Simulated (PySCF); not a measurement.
**C₄H₁₀F₂OSi₂: density, localisation and related maps**

```tsv
atom	x (Å)	y (Å)	z (Å)
C	3.8165	0.3320	-0.6169
O	2.4707	0.6059	-0.3801
Si	1.2109	-0.4146	-0.4327
Si	-0.4500	1.0776	0.1083
C	-2.0635	0.0832	0.2108
C	-2.0570	-1.4138	0.2602
C	-3.1992	0.7437	0.2523
F	-4.4317	0.2246	0.3296
F	-3.3057	2.0743	0.2188
H	3.9752	0.0541	-1.6615
H	4.3923	1.2302	-0.3925
H	4.1631	-0.4868	0.0171
H	1.1365	-1.0664	-1.7547
H	1.4498	-1.5484	0.4824
H	-0.6813	2.1523	-0.8678
H	-0.3092	1.7426	1.4147
H	-1.5825	-1.8127	-0.6348
H	-1.4799	-1.7519	1.1189
H	-3.0649	-1.8167	0.3354
```

Geometry: GFN2-xTB.

These are results of PBE0/pcSseg-1, SCF density, gas phase, non-relativistic in PySCF, not measurements.

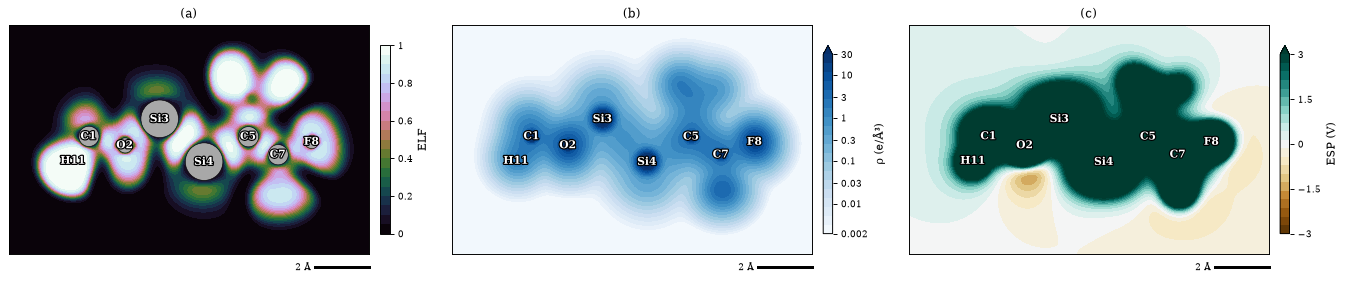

Figure 1. (a) ELF; (b) total electron density; (c) electrostatic potential on the plane of atoms O2, Si3 and Si4. Grey discs cover the atomic cores in the ELF map.

Q: Interpret the plot.

A: The section cuts through C, O, Si, F and H sites. C–C (1.31 Å): ρ is about 2.4 e/Å³ halfway; the ELF peaks at about 0.90 between the atoms: a short, multiple covalent bond. C–F (1.34 Å): ρ at the midpoint is about 2.3 e/Å³; the ELF peaks at about 0.85 between the atoms, as expected for a shared but strongly polarised pair. C–O (1.39 Å): the density is about 2.1 e/Å³ at the midpoint, with its minimum of 1.8 e/Å³ about 0.5 Å from C; the ELF peaks at about 0.90 between the atoms; a polar covalent bond. Si–O (1.62 Å): ρ is about 1.2 e/Å³ halfway; the ELF peaks at about 0.85 between the atoms, as expected for a polar covalent bond. C–Si (1.90 Å): ρ is about 0.89 e/Å³ halfway; the ELF peaks at about 0.95 between the atoms, as expected for a shared electron pair. The ELF also peaks beside F9, O2 and F8, away from the bonds: lone-pair regions. In this plane, outside the dense part of the molecule, the potential is most negative (−1.5 V) near O2.

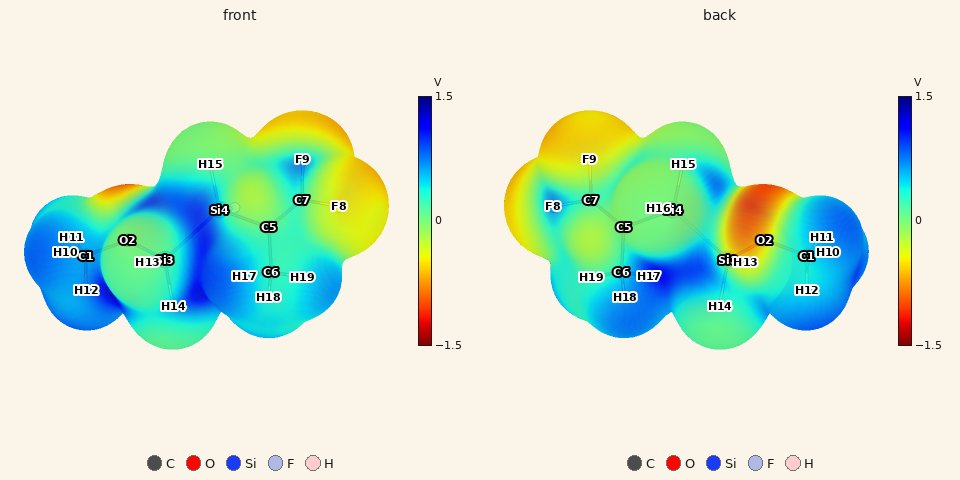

Figure 2. The electrostatic potential painted on the density surface at 0.002 e/bohr³, seen from the front and from behind; red is negative and blue positive.

Q: Where is the surface potential most negative and most positive?

A: The most negative region (about −1.0 V) lies over O2, the most positive (about +1.2 V) over Si3 and Si4. O2 is a likely acceptor of a hydrogen bond.

Q: What dipole moment does the calculation give?

A: Its dipole moment is 2.81 D.

The PBE0/pcSseg-1 NMR shielding run behind this (19 atoms in its input) took 75 s of wall time on one thread of Arm Neoverse V1, with a peak memory of 0.96 GiB. The host was shared with other jobs.
